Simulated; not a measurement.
YAs: single-point calculation

System: YAs (Fm-3m, 2 atoms in the cell).
Method: DFT revPBE + D3(BJ), scalar-relativistic, plane waves, PAW, no spin polarisation.

It belongs to a series of runs on one base structure; here: volume 23.841 Å³/atom. Figures and captions count atoms from 1; the log counts them from 0 in places.

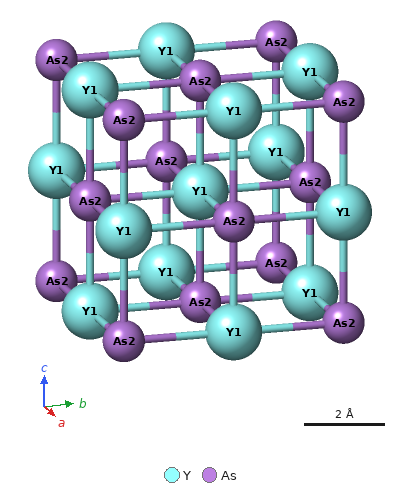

**Figure 1.** The input geometry (ball-and-stick view of the cell 4 times as large as that of the calculation, set on its symmetry axes, seen slightly off an axis; atoms are numbered from 1 in the order of the input). An atom can appear more than once, as a periodic image.

**Input file**
```yaml
crystal:
  lattice:
    - [0.0, 2.8780987588, 2.8780987588]
    - [2.8780987588, 0.0, 2.8780987588]
    - [2.8780987588, 2.8780987588, 0.0]
  atoms:
    - { symbol: "Y", position: [0.5, 0.5, 0.5] }
    - { symbol: As, position: [0.0, 0.0, 0.0] }
basis:
  ecutwfc: 420
  ecutrho_ratio: 4
kpoints:
  mp_grid: { grid: [8, 8, 8] }
hamiltonian:
  xc: revpbe
  dispersion: d3bj
scf:
  occupations: { method: gaussian, width: 0.05 }
output:
  forces: true
  stress: true
  eigenvalues: true
```

Launch command:
```bash
dft run input.yaml --threads 4 --pin off --max-ram 8192MiB --backend cpu --events-out ev --progress --plain --runs-dir out
```

**What the program printed**
```
Engine: dft, aarch64-unknown-linux-gnu
Pseudopotentials: kind: paw
Pseudopotential: Y, paw, valence charge 11, recommended cutoff 420 eV (normal), Y.paw
Pseudopotential: As, paw, valence charge 15, recommended cutoff 420 eV (normal), As.paw
Functional definition: revPBE
  parameter kappa = 1.245
  parameter beta = 0.06672455060314922
  exchange = pbe_x(kappa = kappa, mu = beta*pi^2/3)
  correlation = pbe_c(beta = beta)
Crystal: 2 atoms, lattice volume = 47.681 Å³
Basis set: ecut = 420 eV, 941 PW (Γ), exchange–correlation on 60×60×60 points (8 copies of the dense FFT grid, shifted against one another)
Bands: 17, of which v1, the nominal top of the filled ones, is band 13 counted from 1 (12 counted from 0)
Symmetry: 48 space group operations
Space group: Fm-3m (ITA 225), of the structure as read, at distance tolerance 3.6e-5 Å
k-points: 29 of 512
Non-local potential: Y, projectors of the file, l = 0: 3, l = 1: 2, l = 2: 2, l = 3: 1
Non-local potential: As, projectors of the file, l = 0: 2, l = 1: 2, l = 2: 3, l = 3: 1
PAW form: soft (Blöchl's): semilocal exchange-correlation on the pseudo side does not see the compensation charge
PAW frozen core: Y, regenerated for the run's functional, and the local potential with it (the file was generated under x = pbe(κ = 0.804, μ = 0.2195149727645171), c = pbe(β = 0.06672455060314922))
PAW frozen core: As, regenerated for the run's functional, and the local potential with it (the file was generated under x = pbe(κ = 0.804, μ = 0.2195149727645171), c = pbe(β = 0.06672455060314922))
PAW one-centre angular grid: Y, 590 points (default); XC on 64 Gauss nodes
PAW one-centre angular grid: As, 590 points (default); XC on 64 Gauss nodes
Initial density: superposition of atomic densities (neutral atoms: chi_scale 0, normalization atom), corrected by the library's trained network
Initial wavefunctions: pseudopotential atomic-orbital guess
Functional: x = revpbe(κ = 1.245, μ = 0.2195149727645171), c = pbe(β = 0.06672455060314922)
SCF iter   1: F=—  HF=-8718.441150 eV  |F-HF|=—  |Δ(HF+E_count)|=         —  Δρ=1.38e-3  dr2=3.73e-4  ethr=1.77e-3  ⟨swp⟩=6.0  Hψ=2297  notcnv=0
preconditioner: auto → none  [insulator: Δε(μ)=0.423 eV  Ē_g=7.536 eV  σ=0.050 eV  W_gap=0.50  n_scr=14 (ndim 8)  ℏωp=15.2 eV  f_vac=0.000  D(μ)=0.53/eV (n_scr^D=0)  ε∞_Penn≈5.1]
SCF iter   2: F=—  HF=-8718.440822 eV  |F-HF|=—  |Δ(HF+E_count)|=   3.28e-4  Δρ=7.69e-4  dr2=1.17e-4  ethr=1.43e-6  ⟨swp⟩=2.2  Hψ=1107  notcnv=0
SCF iter   3: F=—  HF=-8718.440874 eV  |F-HF|=—  |Δ(HF+E_count)|=   5.13e-5  Δρ=3.33e-4  dr2=2.99e-5  ethr=4.49e-7  ⟨swp⟩=2.0  Hψ=612  notcnv=0
SCF iter   4: F=—  HF=-8718.440889 eV  |F-HF|=—  |Δ(HF+E_count)|=   1.59e-5  Δρ=3.68e-5  dr2=2.66e-7  ethr=1.15e-7  ⟨swp⟩=2.3  Hψ=724  notcnv=0
iter 5 did not close the SCF: its close was put off for the readings that it lacked (scf_convergence_deferred on its scf_iter line)
SCF iter   5: F=-8718.440890 eV  HF=-8718.440890 eV  |F-HF|=6.00e-9  |Δ(HF+E_count)|=   3.65e-7  Δρ=5.47e-6  dr2=3.19e-9  ethr=1.02e-9  ⟨swp⟩=2.0  Hψ=851  notcnv=0
SCF iter   6: F=-8718.440890 eV  HF=-8718.440890 eV  |F-HF|=9.62e-10  |Δ(HF+E_count)|=   5.85e-9  Δρ=1.91e-6  dr2=4.16e-10  ethr=1.23e-11  ⟨swp⟩=1.9  Hψ=1439  notcnv=0
SCF 1 converged in 6 iterations: F = -8718.440890 eV  dr2 = 4.16e-10
  greatest PAW one-centre occupation: 0.999 electrons in one spin orbital (limit 2), on the As atom at site 1 (counted from 0), in its partial waves of l = 2
```

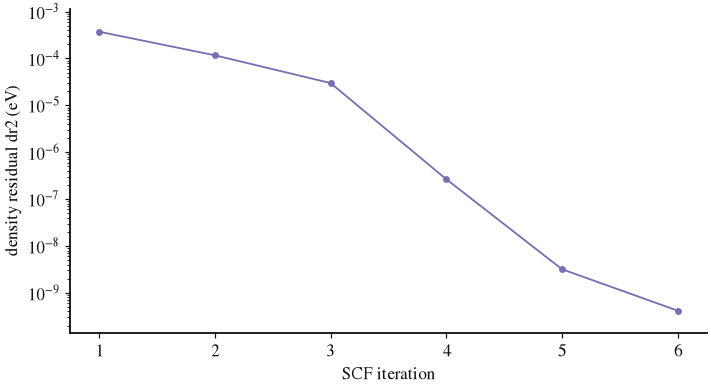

**Figure 2.** Convergence of the self-consistent field: density residual dr2 against the SCF iteration. The residual falls at every step.

```
SCF converged after 6 iterations
Free energy (F): -8718.440890 eV
Harris-Foulkes:  -8718.440890 eV  (|F-HF|=9.62e-10)
Internal energy: -8718.440229 eV  (E = F + TS)
E sigma→0 (E₀):  -8718.440559 eV
Entropy (-TS):   -0.000661 eV (-0.331 meV/atom)
Fermi energy:    10.887355 eV
--- Per-component energies (eV) ---
  E_band       = -309.440819
  E_kinetic    = 410.934079
  E_local      = -2296.455583  (includes V_loc(G=0)·N_el)
  E_nonlocal   = -622.927069
  E_hartree    = 1149.667463
  E_xc         = -255.040460
  E_vxc        = -281.206888  (∫ρ·V_xc dr)
  E_paw        = -4668.829248  (= ΣΔE_a)
  E_vpaw       = 180.879810  (= ΣTr[D̂ρ^β])
  E_aug_tail   = 0.000011  (compensation charges beyond the density's cutoff)
  E_ewald      = -2434.014598
  E_disp       = -1.554790  (pairwise vdW)
  E_core_change = -0.220033  (= ΣΔE_core)
  E_smearing   = -0.000661  (= −TS)
  E_closure    = 0.000000  (closes the sum)
  Σ components = -8718.440890   (vs F -8718.440890, Δ=0.00e0)
--- Forces (eV/Å), atoms counted from 1 ---
  atom   1  Y      0.00000000    -0.00000000     0.00000000
  atom   2  As    -0.00000000     0.00000000    -0.00000000
  max |Σ_I F_I| component: 1.68e-29 eV/Å
--- Stress (GPa, compression-positive) ---
       -1.114952      -0.000000       0.000000
       -0.000000      -1.114952       0.000000
       -0.000000      -0.000000      -1.114952
  P = ⅓ Tr σ = -1.1150 GPa (-11.150 kbar)
--- Band table (eV; the first three rows and the last of 29) ---
  k-point 0: bands = ["-31.3195", "-23.3975", "-23.3975", "-23.3823", "-23.3823", "-23.3823", "-11.2689", "-11.2689", "-11.2689", "-0.0253", "11.5158", "11.5158", "11.5158", "12.4376", "12.4376", "12.4376", "13.1999"]
  k-point 1: bands = ["-31.3173", "-23.3977", "-23.3977", "-23.3822", "-23.3821", "-23.3821", "-11.3041", "-11.2709", "-11.2709", "0.1531", "10.1998", "10.7084", "10.7084", "12.7406", "12.7406", "12.8414", "14.2332"]
  k-point 2: bands = ["-31.3122", "-23.3980", "-23.3980", "-23.3821", "-23.3819", "-23.3819", "-11.3872", "-11.2757", "-11.2757", "0.6262", "8.4770", "9.7639", "9.7639", "13.1752", "13.3929", "13.3929", "16.0253"]
  k-point 28: bands = ["-31.3010", "-23.3978", "-23.3957", "-23.3817", "-23.3817", "-23.3807", "-11.3964", "-11.3964", "-11.3478", "1.2108", "8.5892", "8.5892", "8.6636", "13.8496", "13.8496", "14.9502", "15.6366"]
```

**Results in brief**

```tsv
quantity	value
outcome	converged
space group (tolerance 0.01 Å)	Fm-3m (225)
electrons treated	26
free energy	−8718.4409 eV
dispersion energy	−1.5548 eV
Fermi energy	10.887 eV
gap on the k-point mesh	none (metallic)
pressure	−1.11 GPa
largest force (length of the vector)	under 0.001 eV/Å
hardware	4 threads of Arm Neoverse V1, 24 GiB of memory available, shared host
wall time	0.53 s (CPU time 1.6 s)
peak memory	0.29 GiB
```
